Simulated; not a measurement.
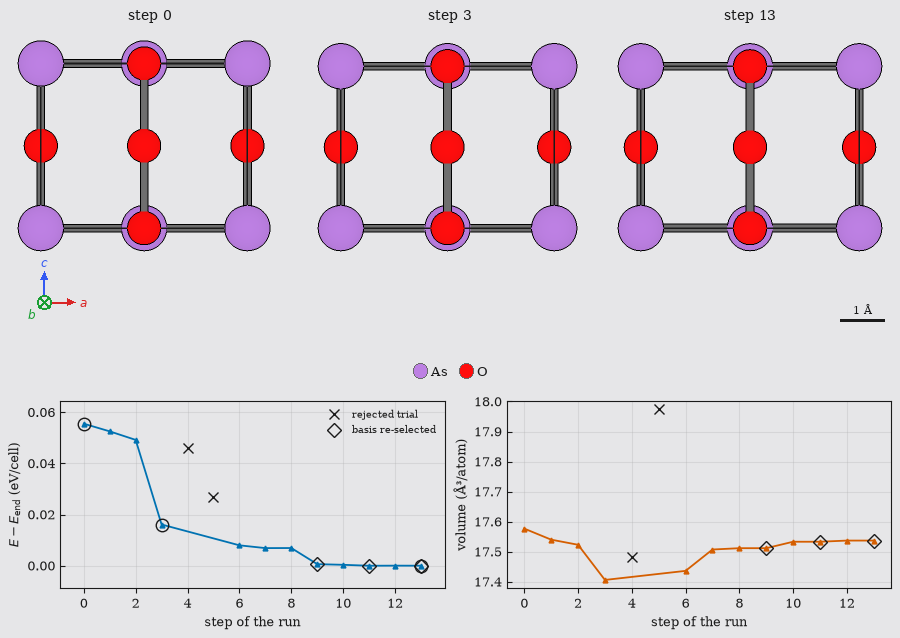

Frames of a relaxation of crystalline As3O2 (a generated structure, set up in Cmmm), marked on the history of the run. A ball-and-stick model of the conventional cell (2 times the calculation's cell), seen along the b axis. Lengths and directions refer to the drawn axes.

All numbers below come from DFT PBE, scalar-relativistic, plane waves, PAW. (plane-wave cutoff 420 eV; k-point mesh 10 × 10 × 10; occupations gaussian; smearing width 0.1 eV; no spin polarisation; cell and atoms relaxed; force threshold 0.01 eV/Å; at most 80 steps)

What happens along the run?

The largest moves relative to the cell, 0.040 Å, are those of As atoms. O stays in place. The drawn cell changes as follows: a 4.726 → 4.994 Å (+5.7 %), b 9.873 → 9.486 Å (−3.9 %), c 3.767 → 3.702 Å (−1.7 %); the volume changes by −0.2 %. Near-neighbour distances that change, for instance: As–As 2.683 → 2.537 Å, As–As 2.401 → 2.519 Å, O–O 1.884 → 1.851 Å. Bond angles that change, for instance: As–As–As 159.4° → 164.9°, As–As–As 79.7° → 82.4°. The space group stays Cmmm (No. 65). After 8 accepted moves (13 points after the start) the energy has fallen by 55.5 meV per cell of the calculation. Largest force component: 0.013 eV/Å at the start, 0.00018 eV/Å at the end. The pressure goes from −0.07 to 0.00 GPa. The line search rejected the trial steps at points 4, 5 of the run, counted from 0. At 3 points the geometry stayed and the basis and grid were re-selected for the new cell (energy shift of 6.3 meV per cell of the calculation at most each time). Cost: 15 min on 1 thread of Arm Neoverse N1, with other jobs on the host, peak memory 0.67 GiB. Energy changes below include the shifts from bases selected anew. From step 0 to 3: As atoms move most (0.03 Å), volume −1.0 %, energy −39.4 meV per cell of the calculation. From step 3 to 13: volume +0.8 %, energy −16.1 meV per cell of the calculation.

| step | E − E(0), meV/atom | largest force component, eV/Å | pressure, GPa | volume, Å³/atom | note |
| --- | --- | --- | --- | --- | --- |
| 0 | 0.00 | 0.0127 | -0.07 | 17.577 |  |
| 1 | -0.60 | 0.0102 | 0.03 | 17.540 |  |
| 2 | -1.27 | 0.0272 | 0.03 | 17.523 |  |
| 3 | -7.88 | 0.0101 | 0.28 | 17.406 |  |
| 4 | -1.90 | 0.2086 | 0.32 | 17.482 | rejected |
| 5 | -5.75 | 0.1110 | -1.72 | 17.973 | rejected |
| 6 | -9.51 | 0.0109 | 0.24 | 17.436 |  |
| 7 | -9.73 | 0.0042 | 0.04 | 17.507 |  |
| 8 | -9.72 | 0.0007 | 0.00 | 17.512 |  |
| 9 | -10.98 | 0.0010 | 0.09 | 17.512 | same geometry, new basis |
| 10 | -11.03 | 0.0021 | 0.01 | 17.533 |  |
| 11 | -11.11 | 0.0019 | 0.02 | 17.533 | same geometry, new basis |
| 12 | -11.10 | 0.0002 | 0.00 | 17.537 |  |
| 13 | -11.10 | 0.0002 | 0.00 | 17.537 | same geometry, new basis |
